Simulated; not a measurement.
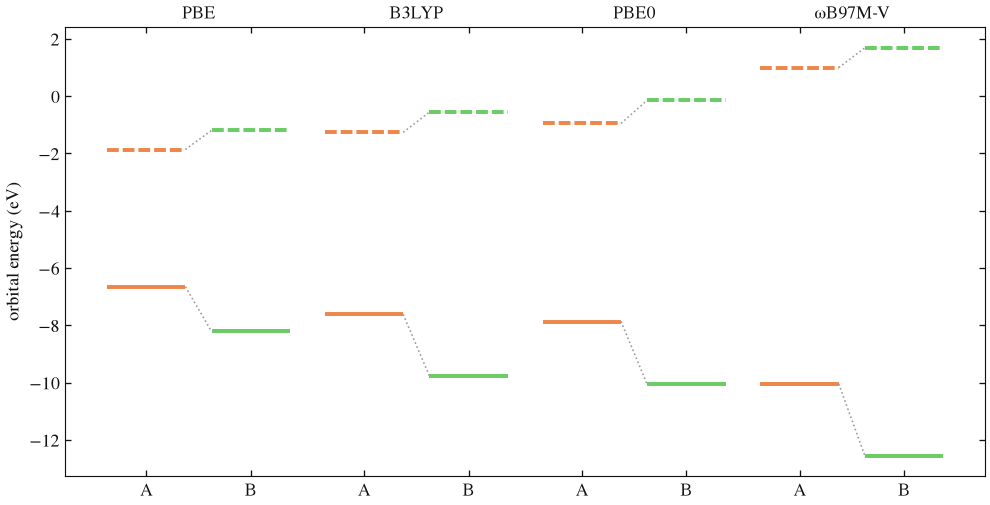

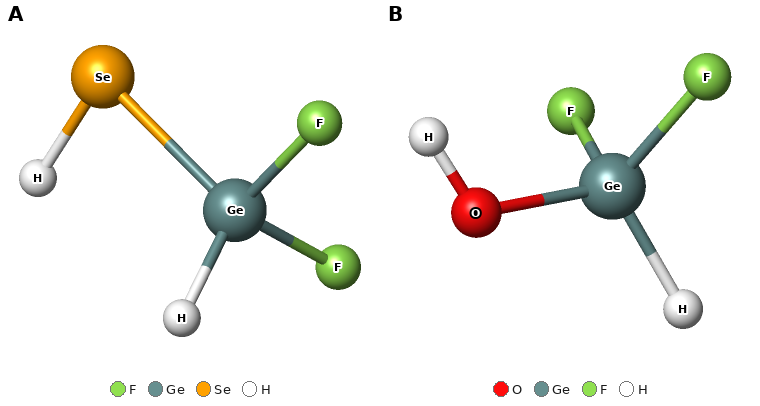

One change: A, GeH₂SeF₂ (SMILES [F][GeH]([F])[SeH]), becomes B, GeH₂OF₂ (SMILES [OH][GeH]([F])[F]). SeH on Ge is replaced by OH. HOMO (solid) and LUMO (dashed) computed in def2-TZVPP at PBE0-D4/def2-TZVP geometries, both minima by their frequencies, gas phase. Empty levels above zero depend strongly on the basis.

Question: What does the change do to HOMO and LUMO?

Answer: PBE: the HOMO falls by 1.56 eV, the LUMO rises by 0.67 eV, and the separation goes from 4.79 to 7.02 eV. B3LYP: the HOMO falls by 2.14 eV, the LUMO rises by 0.70 eV, and the separation goes from 6.36 to 9.20 eV. PBE0: the HOMO falls by 2.19 eV, the LUMO rises by 0.81 eV, and the separation goes from 6.92 to 9.91 eV. ωB97M-V: the HOMO falls by 2.51 eV, the LUMO rises by 0.69 eV, and the separation goes from 11.04 to 14.25 eV.

Question: Do the functionals agree on the effect?

Answer: They agree on the direction for both levels; the HOMO shift lies between −2.51 and −1.56 eV and the LUMO shift between 0.67 and 0.81 eV, while the separations themselves differ by up to 7.2 eV between functionals.
